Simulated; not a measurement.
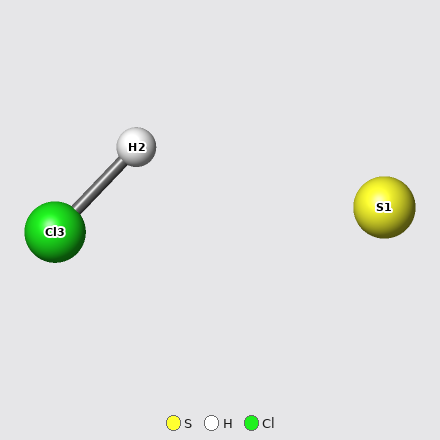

The system is S + HCl, spin multiplicity 3; the picture shows the reference structure. The first coordinate is: distance S1–H2; the second: distance H2–Cl3. Nothing is relaxed (the angle S1–H2–Cl3 is fixed at 120 degrees). The scan uses a 12 × 12 grid. At 22 points there is no value. Energies: eV, counted from S far from the relaxed HCl (each part in its own basis). In part of the range the unrestricted reference is strongly spin-contaminated. Level of theory: UKS PBE0-D4/aug-cc-pVTZ.

Its coordinates:

| atom | x (Å) | y (Å) | z (Å) |
| --- | --- | --- | --- |
| S | -2.6880 | 0.0000 | 0.0000 |
| H | 0.0000 | 0.0000 | 0.0000 |
| Cl | 0.6190 | 1.0721 | 0.0000 |

Range: distance S1–H2 from 1.088 to 2.688 Å; distance H2–Cl3 from 1.064 to 2.664 Å.

Q: What landscape does the calculation give?

A: The lowest grid point is at distance S1–H2 = 2.688 Å, distance H2–Cl3 = 1.238 Å, −0.046 eV from S far from the relaxed HCl (each part in its own basis). It lies in a valley that leaves the map towards separated partners. Some other grid points that lie below all their computed neighbours, which need not make them true minima: distance S1–H2 = 1.384 Å, distance H2–Cl3 = 1.792 Å (0.32 eV higher). The highest grid point, distance S1–H2 = 2.688 Å, distance H2–Cl3 = 2.664 Å, lies 4.06 eV above the lowest.

| distance H2–Cl3 ↓, distance S1–H2 → | 1.088 | 1.159 | 1.262 | 1.384 | 1.518 | 1.662 | 1.816 | 1.977 | 2.146 | 2.321 | 2.502 | 2.688 |
| --- | --- | --- | --- | --- | --- | --- | --- | --- | --- | --- | --- | --- |
| 2.664 | 1.95 | 1.19 | 0.66 | 0.59 | 0.87 | 1.39 | 2.01 | 2.66 | 3.22 | 3.61 | 3.86 | 4.01 |
| 2.478 | 1.87 | 1.12 | 0.60 | 0.52 | 0.80 | 1.31 | 1.92 | 2.54 | 3.06 | 3.44 | 3.67 | 3.81 |
| 2.297 | 1.81 | 1.05 | 0.53 | 0.44 | 0.71 | 1.20 | 1.78 | 2.34 | 2.81 | 3.14 | 3.36 | 3.49 |
| 2.122 | 1.77 | 1.01 | 0.47 | 0.37 | 0.61 | 1.05 | 1.56 | 2.04 | 2.42 | 2.68 | 2.86 | 2.98 |
| 1.953 | 1.79 | 1.01 | 0.45 | 0.30 | 0.48 | 0.84 | 1.26 | 1.63 | 1.90 | 2.09 | 2.23 | 2.33 |
| 1.792 | 1.95 | 1.13 | 0.51 | 0.28 | 0.36 | 0.61 | 0.90 | 1.15 | 1.34 | 1.47 | 1.57 | 1.65 |
| 1.638 | – | 1.45 | 0.71 | 0.35 | 0.29 | 0.39 | 0.53 | 0.67 | 0.78 | 0.85 | 0.92 | 0.96 |
| 1.494 | – | – | 1.13 | 0.59 | 0.34 | 0.25 | 0.25 | 0.27 | 0.30 | 0.32 | 0.35 | 0.37 |
| 1.360 | – | – | – | – | 0.59 | 0.31 | 0.15 | 0.06 | 0.01 | −0.01 | −0.02 | −0.02 |
| 1.238 | – | – | – | – | 1.18 | 0.68 | 0.37 | 0.17 | 0.06 | 0.00 | −0.03 | −0.05 |
| 1.135 | – | – | – | – | – | 1.46 | 1.01 | 0.73 | 0.56 | 0.47 | 0.42 | 0.39 |
| 1.064 | – | – | – | – | – | – | 1.86 | 1.52 | 1.31 | 1.20 | 1.14 | 1.11 |

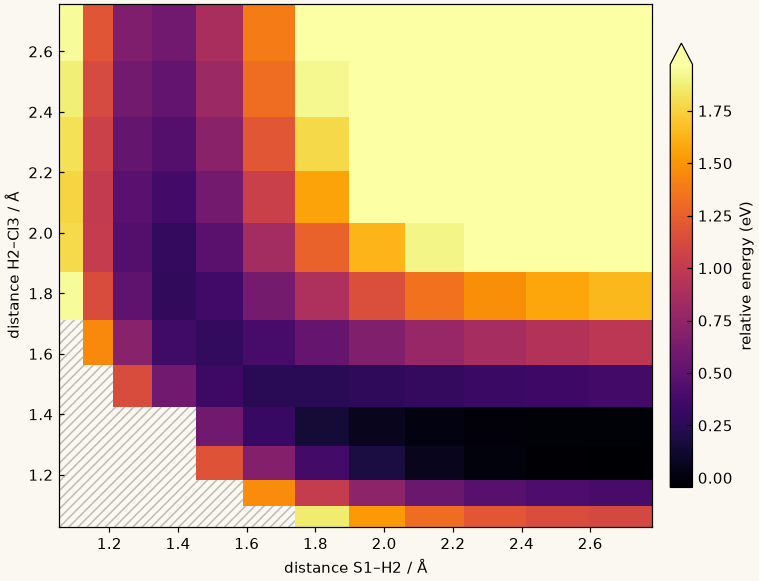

In the figure: one coloured cell a grid point, one colour for all values above the top of the scale, hatched blanks where no value was computed.

Each point was launched as `dft run input.yaml --threads 1 --pin off --max-ram 2560MiB --backend cpu --events-out ev --progress --plain --runs-dir out`. Time for the 122 points that were run: 49 min on 1 thread of Arm Neoverse N1, on a shared host.
